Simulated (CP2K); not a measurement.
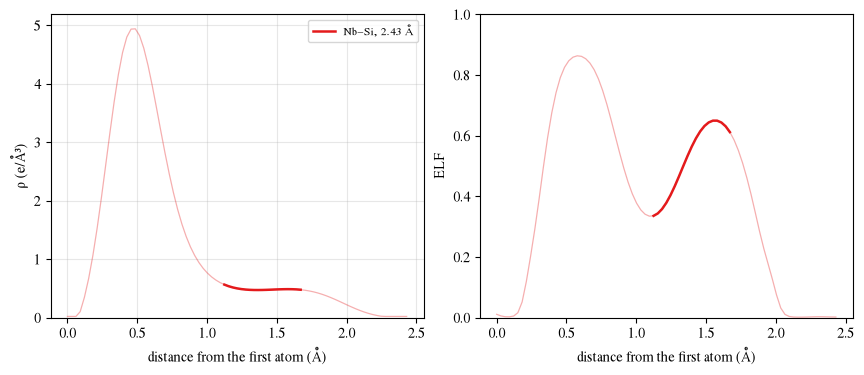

*Nb2Si. Valence electron density and electron localisation function along straight lines between neighbouring atoms. Thin, pale parts lie inside the atomic spheres.*

All numbers below come from Kohn-Sham DFT of a periodic cell, PBE, GTH-PBE with UZH-TZVP basis in CP2K 2026.2.

Core electrons are replaced by pseudopotentials, and the valence fields are smoothed inside the atomic spheres.

### What can be read from the curves?

Nb–Si (2.43 Å): ρ at the midpoint is about 0.5 e/Å³; the ELF peaks at about 0.65 in the valence shell of Si, 0.9 Å from its nucleus, and is about 0.40 at the midpoint.

Time and hardware: the CP2K run behind this took 45 s on 2 threads of Arm Neoverse V2. Command: `OMP_NUM_THREADS=2 cp2k.psmp -i nb2si_workfunction.inp -o nb2si_workfunction.out`. The host was shared, so the time is rough.
